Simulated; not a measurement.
# Which axis? Three views of GeCl₂

GeCl₂, trigonal, space group P3̄m1 (No. 164), a = 3.852 Å and c = 6.281 Å. Cell and atoms were relaxed with PBEsol.

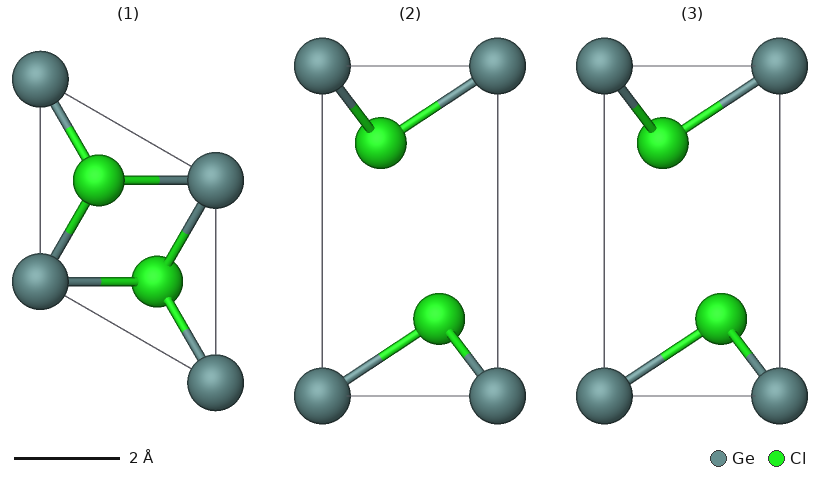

## Exercises

1. Which panel looks down c?

## Answers

1. Panel (1). Down c the outline of a hexagonal cell is a rhombus with angles of 60° and 120°, 3.85 Å on a side. The other two show rectangles of 3.34 by 6.28 Å, since a and b make an angle of 120° and so one of them is seen foreshortened.

Atoms that lie behind one another merge in such a view: the 10 balls drawn show at 6 places down a, 6 places down b and 6 places down c.

This arrangement was built for the calculation; it isn't taken from a measured crystal.

Cost of the run (cell relaxation, PBEsol, GeCl2, 3 atoms, k-mesh 9×9×6, cutoff 420 eV): 9.3 s of wall time on 2 threads of Arm Neoverse V2, shared host.
